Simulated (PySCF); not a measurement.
# C₆H₁₁BO: runs on many settings, part 2 of 2

PySCF 2.14.0. Atoms count from 0.

## 5. J couplings: revPBE/6-31G

What the job is given:

```
{"job": {"kind": "j", "xc": "revPBE", "basis": "6-31G"}, "charge": 0, "multiplicity": 1}
C      3.187592    -0.387975     0.557560
C      2.063101    -0.003976    -0.031462
C      0.983633    -0.971965    -0.342439
O      1.013689    -2.121272     0.039989
C     -0.164826    -0.394965    -1.125919
B     -1.225931     0.227758    -0.107420
C     -1.551644     1.766644    -0.183397
C     -1.911579    -0.720297     0.938874
H      3.329293    -1.424647     0.819010
H      3.986122     0.294974     0.794414
H      1.889076     1.025086    -0.311725
H      0.208068     0.330299    -1.848022
H     -0.645680    -1.217500    -1.658079
H     -1.795765     2.081038    -1.197407
H     -2.365249     2.077694     0.466971
H     -0.671662     2.344468     0.100795
H     -2.102574    -0.237206     1.895424
H     -1.347925    -1.632637     1.121567
H     -2.887543    -1.026269     0.558222
```

Level: revPBE/6-31G indirect spin-spin coupling, non-relativistic, gas phase.

Log:

```text
coarse grid: 15512 points
cycle   1  E = -334.9901782325  dE =  7.861e-01  |g| = 1.019e+00  |ddm| = 4.074e+00
cycle   2  E = -332.9190950785  dE =  2.071e+00  |g| = 2.791e+00  |ddm| = 3.811e+00
cycle   3  E = -335.0190305901  dE = -2.100e+00  |g| = 8.776e-01  |ddm| = 3.522e+00
cycle   4  E = -335.2337115535  dE = -2.147e-01  |g| = 8.041e-02  |ddm| = 1.036e+00
cycle   5  E = -335.2331355366  dE =  5.760e-04  |g| = 9.848e-02  |ddm| = 2.516e-01
cycle   6  E = -335.2354445421  dE = -2.309e-03  |g| = 3.867e-02  |ddm| = 1.347e-01
cycle   7  E = -335.2358664217  dE = -4.219e-04  |g| = 1.110e-02  |ddm| = 4.411e-02
cycle   8  E = -335.2359007924  dE = -3.437e-05  |g| = 1.963e-03  |ddm| = 1.620e-02
cycle   9  E = -335.2359018508  dE = -1.058e-06  |g| = 3.678e-04  |ddm| = 3.202e-03
final grid: 148760 points
cycle  10  E = -335.1395983074  dE =  2.833e-05  |g| = 2.120e-02  |ddm| = 3.917e-02
cycle  11  E = -335.1389658811  dE =  6.324e-04  |g| = 5.795e-02  |ddm| = 8.002e-02
cycle  12  E = -335.1396861402  dE = -7.203e-04  |g| = 8.673e-03  |ddm| = 6.704e-02
cycle  13  E = -335.1397037533  dE = -1.761e-05  |g| = 5.280e-04  |ddm| = 9.216e-03
cycle  14  E = -335.1397038286  dE = -7.529e-08  |g| = 1.597e-04  |ddm| = 9.159e-04
cycle  15  E = -335.1397038355  dE = -6.953e-09  |g| = 3.461e-05  |ddm| = 2.659e-04
cycle  16  E = -335.1397038357  dE = -2.281e-10  |g| = 2.160e-05  |ddm| = 5.841e-05
converged SCF energy = -335.1397038357

Indirect spin-spin couplings (Hz)
  i      j    bonds     total        FC       PSO       DSO        SD
  0 C    1 C    1     78.636    86.523    -8.056     0.169         -
  0 C    2 C    2     -1.849    -2.435     0.590    -0.004         -
  0 C    3 O    3     -2.948    -2.130    -0.822     0.005         -
  0 C    4 C    3      2.236     1.966     0.343    -0.072         -
  0 C    8 H    1    164.210   163.579    -0.103     0.734         -
  0 C    9 H    1    160.785   160.126    -0.013     0.672         -
  0 C   10 H    2     -4.069    -2.193    -1.372    -0.505         -
  0 C   11 H    4      0.775     0.834     0.164    -0.223         -
  0 C   12 H    4      1.299     1.457     0.177    -0.335         -
  1 C    2 C    1     58.807    60.279    -1.779     0.307         -
  1 C    3 O    2     -1.737    -1.170    -0.589     0.022         -
  1 C    4 C    2     15.843    15.931    -0.120     0.032         -
  1 C    5 B    3      0.411     0.384    -0.006     0.039    -0.005
  1 C    6 C    4      0.393     0.388    -0.009     0.014         -
  1 C    8 H    2     -6.336    -4.243    -1.685    -0.409         -
  1 C    9 H    2     -3.886    -1.962    -1.432    -0.492         -
  1 C   10 H    1    155.413   154.213     0.158     1.042         -
  1 C   11 H    3      0.952     0.830    -0.105     0.228         -
  1 C   12 H    3      3.031     3.249     0.136    -0.354         -
  1 C   15 H    5      0.172     0.044    -0.100     0.228         -
  2 C    3 O    1     27.196    11.142    16.194    -0.140         -
  2 C    4 C    1     41.265    43.149    -2.179     0.296         -
  2 C    5 B    2     -4.042    -4.346     0.185     0.112     0.008
  2 C    6 C    3      1.362     1.307     0.053     0.001         -
  2 C    7 C    3      0.566     0.497     0.028     0.041         -
  2 C    8 H    3      6.726     6.822    -0.178     0.082         -
  2 C    9 H    3     10.434    10.679     0.152    -0.397         -
  2 C   10 H    2      4.674     5.062    -0.379    -0.010         -
  2 C   11 H    2     -2.946    -2.664    -0.398     0.117         -
  2 C   12 H    2     -8.765    -8.407    -0.470     0.112         -
  2 C   13 H    4      0.756     0.793     0.064    -0.101         -
  2 C   15 H    4      0.634     0.566    -0.035     0.103         -
  2 C   16 H    4      0.271     0.270     0.064    -0.063         -
  2 C   18 H    4      0.951     1.036     0.062    -0.147         -
  3 O    4 C    2      1.029    -1.756     2.762     0.022         -
  3 O    5 B    3     -2.309    -1.138    -0.602     0.011    -0.579
  3 O    6 C    4     -0.247    -0.231    -0.043     0.027         -
  3 O    7 C    4     -0.521    -0.500    -0.011    -0.010         -
  3 O    8 H    4      0.323     0.628    -0.147    -0.157         -
  3 O    9 H    4      0.355     0.554    -0.402     0.203         -
  3 O   10 H    3     -0.811    -1.350     0.233     0.307         -
  3 O   11 H    3     -1.225    -2.339     0.846     0.268         -
  3 O   12 H    3     -1.145    -2.046     0.921    -0.021         -
  3 O   16 H    5     -0.205    -0.154    -0.116     0.065         -
  3 O   17 H    5     -0.503    -0.115    -0.150    -0.237         -
  4 C    5 B    1     48.595    49.817    -1.639     0.273     0.144
  4 C    6 C    2      2.324     2.474    -0.171     0.021         -
  4 C    7 C    2      2.676     2.797    -0.143     0.022         -
  4 C    8 H    4     -0.239    -0.123     0.152    -0.269         -
  4 C    9 H    4      0.578     0.657     0.197    -0.276         -
  4 C   10 H    3      0.248     0.094    -0.047     0.201         -
  4 C   11 H    1    142.819   140.600     1.197     1.023         -
  4 C   12 H    1    143.235   140.995     1.213     1.027         -
  4 C   13 H    3      0.895     0.885    -0.074     0.084         -
  4 C   14 H    3      6.237     6.433     0.095    -0.290         -
  4 C   15 H    3      0.125     0.157    -0.072     0.040         -
  4 C   16 H    3      2.932     3.101     0.099    -0.268         -
  4 C   17 H    3      2.751     2.704    -0.099     0.146         -
  4 C   18 H    3     -0.205    -0.142     0.029    -0.091         -
  5 B    6 C    1     61.771    63.036    -1.680     0.208     0.207
  5 B    7 C    1     65.137    66.541    -1.808     0.215     0.188
  5 B   11 H    2     -6.792    -6.292    -0.463    -0.084     0.046
  5 B   12 H    2     -3.709    -3.629    -0.239     0.021     0.137
  5 B   13 H    2     -2.574    -2.307    -0.239    -0.161     0.133
  5 B   14 H    2     -5.329    -4.710    -0.455    -0.214     0.050
  5 B   15 H    2     -0.536    -0.473    -0.152    -0.095     0.184
  5 B   16 H    2     -2.527    -2.072    -0.362    -0.183     0.090
  5 B   17 H    2     -5.574    -5.050    -0.458    -0.138     0.072
  5 B   18 H    2      0.568     0.545    -0.103    -0.095     0.221
  6 C    7 C    2      3.112     3.288    -0.171    -0.005         -
  6 C   10 H    5      0.239     0.110    -0.058     0.186         -
  6 C   11 H    3      4.553     4.478    -0.051     0.126         -
  6 C   12 H    3      0.712     0.828     0.105    -0.220         -
  6 C   13 H    1    129.960   127.811     1.468     0.680         -
  6 C   14 H    1    134.378   132.363     1.356     0.660         -
  6 C   15 H    1    125.705   123.446     1.551     0.708         -
  6 C   16 H    3      2.195     2.212    -0.037     0.019         -
  6 C   17 H    3      5.929     6.126     0.122    -0.319         -
  6 C   18 H    3     -0.987    -0.904     0.028    -0.110         -
  7 C   11 H    3      4.706     4.894     0.144    -0.331         -
  7 C   12 H    3      0.904     0.851    -0.002     0.055         -
  7 C   13 H    3      2.263     2.435     0.100    -0.271         -
  7 C   14 H    3      3.439     3.435    -0.052     0.056         -
  7 C   15 H    3      0.069     0.206     0.076    -0.212         -
  7 C   16 H    1    131.634   129.467     1.464     0.703         -
  7 C   17 H    1    136.542   134.544     1.259     0.740         -
  7 C   18 H    1    124.953   122.613     1.622     0.719         -
  8 H    9 H    2     -5.101    -3.133     1.374    -3.342         -
  8 H   10 H    3     15.717    18.324     0.519    -3.126         -
  8 H   11 H    5     -0.860    -0.201     0.393    -1.052         -
  8 H   12 H    5     -0.640    -0.015     0.386    -1.011         -
  8 H   13 H    7     -0.456    -0.011     0.301    -0.746         -
  8 H   14 H    7     -0.415    -0.001     0.268    -0.682         -
  8 H   15 H    7     -0.278     0.045     0.164    -0.486         -
  8 H   16 H    7     -0.331    -0.086     0.119    -0.365         -
  8 H   18 H    7     -0.384     0.028     0.273    -0.685         -
  9 H   10 H    3     10.599    11.429    -0.185    -0.644         -
  9 H   11 H    5     -0.597    -0.133     0.272    -0.736         -
  9 H   12 H    5     -0.584     0.182     0.502    -1.268         -
  9 H   13 H    7     -0.307     0.004     0.208    -0.520         -
  9 H   14 H    7     -0.336    -0.007     0.207    -0.536         -
  9 H   16 H    7     -0.378    -0.078     0.158    -0.458         -
  9 H   17 H    7     -0.403    -0.012     0.196    -0.586         -
  9 H   18 H    7     -0.424     0.061     0.319    -0.804         -
 10 H   11 H    4      1.003    -0.104    -0.806     1.914         -
 10 H   12 H    4      0.159     0.939     0.638    -1.418         -
 10 H   13 H    6      0.221     0.035    -0.071     0.257         -
 10 H   14 H    6     -0.158     0.039     0.173    -0.371         -
 10 H   15 H    6      1.311     0.154    -0.798     1.955         -
 10 H   17 H    6     -0.306     0.006     0.227    -0.540         -
 10 H   18 H    6     -0.477    -0.017     0.386    -0.845         -
 11 H   12 H    2    -13.086   -12.134     0.949    -1.901         -
 11 H   13 H    4      0.439    -0.173    -0.505     1.116         -
 11 H   14 H    4     -0.153     0.585     0.509    -1.247         -
 11 H   15 H    4      0.299    -0.045    -0.279     0.623         -
 11 H   16 H    4     -0.374     0.442     0.587    -1.402         -
 11 H   17 H    4     -0.776     0.042     0.573    -1.391         -
 11 H   18 H    4     -0.700    -0.004     0.490    -1.187         -
 12 H   13 H    4      0.422     0.638     0.139    -0.356         -
 12 H   15 H    4      1.662     2.428     0.561    -1.327         -
 12 H   16 H    4      1.196     1.993     0.558    -1.355         -
 12 H   17 H    4      0.511     0.164    -0.289     0.637         -
 12 H   18 H    4      1.743     1.569    -0.179     0.352         -
 13 H   14 H    2    -16.725   -15.297     1.083    -2.511         -
 13 H   15 H    2    -23.275   -22.197     1.152    -2.231         -
 13 H   16 H    4      0.980     1.759     0.481    -1.261         -
 13 H   17 H    4     -1.732    -0.869     0.549    -1.412         -
 13 H   18 H    4      2.333     2.750     0.185    -0.601         -
 14 H   15 H    2    -19.083   -17.760     1.078    -2.401         -
 14 H   16 H    4      0.397    -0.109    -0.472     0.978         -
 14 H   17 H    4     -0.275     0.508     0.480    -1.263         -
 14 H   18 H    4     -0.195    -0.170    -0.076     0.050         -
 15 H   17 H    4      1.429     2.107     0.390    -1.068         -
 15 H   18 H    4      2.104     2.973     0.544    -1.413         -
 16 H   17 H    2    -15.474   -14.105     0.973    -2.342         -
 16 H   18 H    2    -22.870   -21.755     1.146    -2.261         -
 17 H   18 H    2    -21.414   -20.273     1.040    -2.181         -
```

Run time: 32 s. Hardware: 1 thread of Arm Neoverse N1, shared host.

This basis has no tight s functions, so the Fermi-contact terms are rough.

Beyond four bonds or across contacts, the largest of 1 Hz or more: H10–H15 1.3 Hz.

A choice of the couplings up to four bonds, sorted by the number of bonds, with means over like pairs; isotopes 11B, 13C, 1H, 17O:

```csv
pair,bonds,J (Hz),Fermi contact (Hz),dihedral (°)
C0–H8,1,164.2,163.6,–
C0–H9,1,160.8,160.1,–
C1–H10,1,155.4,154.2,–
C4–H11,1,143.0,140.8,–
C6–H13,1,130.5,128.4,–
C0–C1,1,78.6,86.5,–
B5–C6,1,63.5,64.8,–
C1–C2,1,58.8,60.3,–
C4–B5,1,48.6,49.8,–
H13–H14,2,-19.8,-18.6,–
C1–C4,2,15.8,15.9,–
H11–H12,2,-13.1,-12.1,–
C1–H8,2,-6.3,-4.2,–
C2–H11,2,-5.9,-5.5,–
B5–H11,2,-5.3,-5.0,–
H8–H9,2,-5.1,-3.1,–
C2–H10,2,4.7,5.1,–
C0–H10,2,-4.1,-2.2,–
H8–H10,3,15.7,18.3,-180
H9–H10,3,10.6,11.4,0
C2–H9,3,10.4,10.7,-180
C2–H8,3,6.7,6.8,0
C0–O3,3,-2.9,-2.1,8
C6–H11,3,2.7,2.8,–
O3–B5,3,-2.3,-1.1,91
C0–C4,3,2.2,2.0,-174
C6–H16,3,2.2,2.3,–
C0–H11,4,1.0,1.1,–
```

Means hide unlike values in this fixed geometry: C2–H11 from -8.8 to -2.9 Hz; C6–H16 from -1.0 to 5.9 Hz. They hold only if the pairs exchange fast.

The spin-dipole term was solved for some atoms only; pairs without it lack that part.

The response was solved for the nuclei of B, C, H alone, so couplings that need other nuclei can be missing.

Quadrupole couplings from the field gradients of the same density:

```csv
atom,isotope,eQq/h (MHz),η
O3,17O,10.9,0.21
B5,11B,4.572,0.14
```

Shifts (PBE0/pcSseg-1, unscaled) and these couplings together give the proton spectrum at 400 MHz below. Couplings to quadrupolar nuclei are left out.

1H NMR δ 6.82 (dd, J = 15.7, 5.1 Hz, 1H), 6.49 (dd, J = 15.7, 10.6 Hz, 1H), 5.88 (dd, J = 10.6, 5.1 Hz, 1H), 3.06 (s, 2H), 1.06 (s, 6H).

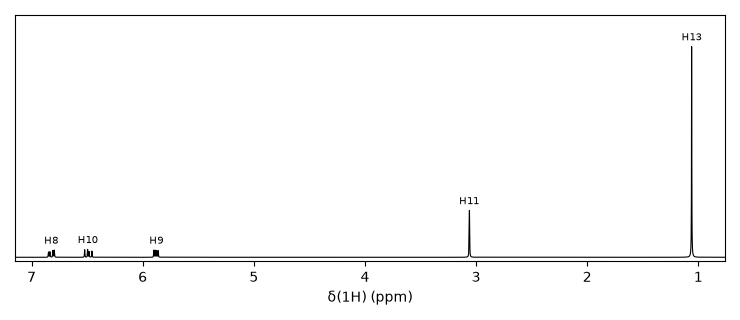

Simulated proton spectrum at 400 MHz, by exact diagonalisation of each spin system; lines 1.2 Hz wide, exchangeable protons uncoupled.

## 6. Nuclear shieldings: PBE0/MINI

Settings changed since step 5:

```diff
@@ -1,2 +1,2 @@
-{"job": {"kind": "j", "xc": "revPBE", "basis": "6-31G"}, "charge": 0, "multiplicity": 1}
+{"job": {"kind": "nmr", "xc": "PBE0", "basis": "MINI", "pop": false, "scf": {"aux": "def2-qzvpp-jkfit", "guess": "sap"}}, "charge": 0, "multiplicity": 1}
 C      3.187592    -0.387975     0.557560
```

With the program's defaults for keys left out, this is: GIAO PBE0/MINI NMR shielding, non-relativistic, gas phase.

Log:

```text
final grid: 148760 points
cycle   1  E = -329.9067586221  dE =  8.442e-02  |g| = 2.385e+00  |ddm| = 7.843e+00
cycle   2  E = -317.9988328879  dE =  1.191e+01  |g| = 4.660e+00  |ddm| = 1.412e+01
cycle   3  E = -331.6044583799  dE = -1.361e+01  |g| = 1.118e+00  |ddm| = 1.297e+01
cycle   4  E = -332.1875234611  dE = -5.831e-01  |g| = 3.508e-01  |ddm| = 2.360e+00
cycle   5  E = -332.2090571952  dE = -2.153e-02  |g| = 2.546e-01  |ddm| = 8.632e-01
cycle   6  E = -332.2303423366  dE = -2.129e-02  |g| = 2.519e-02  |ddm| = 4.033e-01
cycle   7  E = -332.2305250657  dE = -1.827e-04  |g| = 1.022e-02  |ddm| = 5.452e-02
cycle   8  E = -332.2305565578  dE = -3.149e-05  |g| = 3.506e-03  |ddm| = 1.885e-02
cycle   9  E = -332.2305598955  dE = -3.338e-06  |g| = 1.154e-03  |ddm| = 4.218e-03
cycle  10  E = -332.2305603698  dE = -4.743e-07  |g| = 3.388e-04  |ddm| = 2.209e-03
cycle  11  E = -332.2305604065  dE = -3.677e-08  |g| = 1.026e-04  |ddm| = 7.201e-04
cycle  12  E = -332.2305604099  dE = -3.398e-09  |g| = 1.168e-05  |ddm| = 1.774e-04
cycle  13  E = -332.2305604100  dE = -8.038e-11  |g| = 2.788e-06  |ddm| = 3.659e-05
converged SCF energy = -332.2305604100

GIAO shielding tensors (ppm)
atom      isotropic    diamagn.    paramagn.     s11        s22        s33       span
  0 C      109.972     247.700    -137.729     39.424     84.002    206.489    167.065
  1 C      108.657     244.209    -135.552     23.185    111.100    191.686    168.501
  2 C       95.400     241.225    -145.825      1.529    118.432    166.238    164.709
  3 O     -466.548     383.166    -849.714  -1440.603   -448.100    489.060   1929.663
  4 C      172.850     234.062     -61.212    129.688    177.436    211.425     81.737
  5 B       81.181     180.112     -98.931     32.675     54.673    156.194    123.519
  6 C      203.114     239.620     -36.505    183.763    208.553    217.027     33.264
  7 C      205.660     239.334     -33.674    186.002    207.609    223.369     37.367
  8 H       23.414      27.359      -3.945     20.427     21.889     27.926      7.499
  9 H       24.120      27.398      -3.278     22.009     23.280     27.070      5.061
 10 H       23.665      25.408      -1.742     20.934     21.436     28.627      7.693
 11 H       26.497      26.822      -0.326     23.663     26.498     29.330      5.667
 12 H       26.681      27.832      -1.151     23.447     23.900     32.697      9.250
 13 H       29.120      27.336       1.784     24.395     27.036     35.930     11.536
 14 H       28.896      28.537       0.360     23.482     27.714     35.493     12.011
 15 H       29.501      23.567       5.934     24.802     28.029     35.673     10.871
 16 H       29.451      26.419       3.032     24.685     27.582     36.085     11.400
 17 H       29.315      24.380       4.935     23.172     29.821     34.951     11.779
 18 H       29.831      28.190       1.640     25.375     26.428     37.689     12.314
```

Wall time 10 s (1 thread of Arm Neoverse N1, shared host).

In short: δ C2 131.3, C1 118.1, C0 116.8, C4 53.9, H8 7.31, H10 7.06 ppm.

## 7. Comparing the runs: NMR shifts

Shifts (ppm) of some atoms, chosen among heavy atoms and hydrogens apart, means over like atoms, with basis size and wall time:

```csv
run,C2,C1,C0,C4,C6,H9,H11,functions,time
PBE0/pcSseg-1,198.8,141.8,136.9,58.5,15.9,5.88,3.06,191,45 s
X3LYP/pcSseg-1 in chloroform,205.2,144.0,138.2,59.6,15.5,5.98,3.05,191,49 s
PBE0/MINI,131.3,118.1,116.8,53.9,22.3,6.60,4.13,51,10 s
```

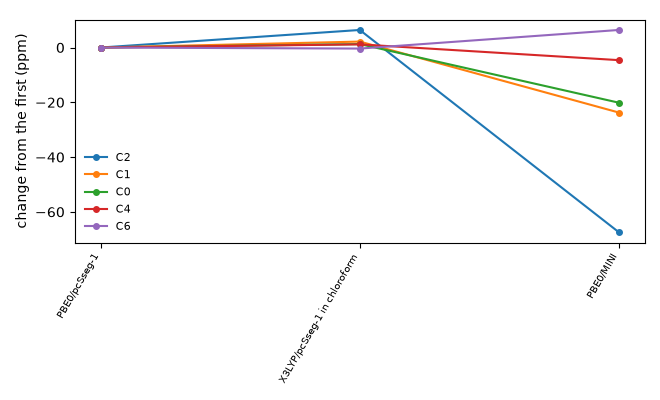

How five of the tabulated atoms move from run to run.

## 8. Summary of results

The summary covers parts 1 to 2.

```
                                                               quantity                                            value
13C shifts against TMS (PBE0/pcSseg-1, means over atoms taken as alike)              198.8, 141.8, 136.9, 58.5, 15.9 ppm
 1H shifts against TMS (PBE0/pcSseg-1, means over atoms taken as alike)                 6.82, 6.49, 5.88, 3.06, 1.06 ppm
                                 17O shifts against H2O (PBE0/pcSseg-1)                                        617.1 ppm
                            11B shifts against BF3·OEt2 (PBE0/pcSseg-1)                                         87.5 ppm
                                        lowest singlet (PBE0/def2-SVPD)                      3.55 eV (349 nm), f = 0.004
                               brightest single state of those computed                      state 3, 5.74 eV, f = 0.131
                                                         lowest triplet                                          3.10 eV
                           largest coupling of the table (revPBE/6-31G)                          1J(C,H) C0–H8, 164.2 Hz
                         range of the shift of C2 (minimal bases aside)                               198.8 to 205.2 ppm
                                          property runs in this session  5, of which 0 failed and 1 gave unsound results
```

Single values in the summary come from the first sound run of each kind (PBE0/pcSseg-1; PBE0/def2-SVPD; revPBE/6-31G), which need not be the best level. C2 (ketone carbonyl carbon) lies farthest downfield among carbon, at 198.8 ppm; low-lying n→π* states of the double bond to the heteroatom give a large paramagnetic term (-263 ppm). At PBE0/pcSseg-1: The widest tensor belongs to O3: span 1210 ppm, with a paramagnetic part of -682 ppm. The lowest singlet, at 3.55 eV, is HOMO→LUMO 0.96 and is weak; of the 6 states computed, the strongest absorption comes from state 3 at 5.74 eV. The lowest triplet lies 0.45 eV below the lowest singlet (triplets in Tamm-Dancoff, singlets in full TDDFT). In the run at revPBE/6-31G, the largest coupling of the table is C0–H8, 164.2 Hz, of which the Fermi-contact term gives 163.6 Hz. Couplings across rotatable bonds belong to this one conformer; where others are populated, the observed values are averages. Leaving out the minimal-basis runs, which are unusable for shieldings: Among the atoms with a shift in every run: In ppm, C2 moves most: its shift spreads over 6.4 ppm, from 198.8 (PBE0/pcSseg-1) to 205.2 (X3LYP/pcSseg-1 in chloroform). Each shift counts from a reference computed in the same medium, and that reference moves with the solvent too, so shifts and shieldings show the solvent's effect differently. Couplings from bases without tight functions are rough.
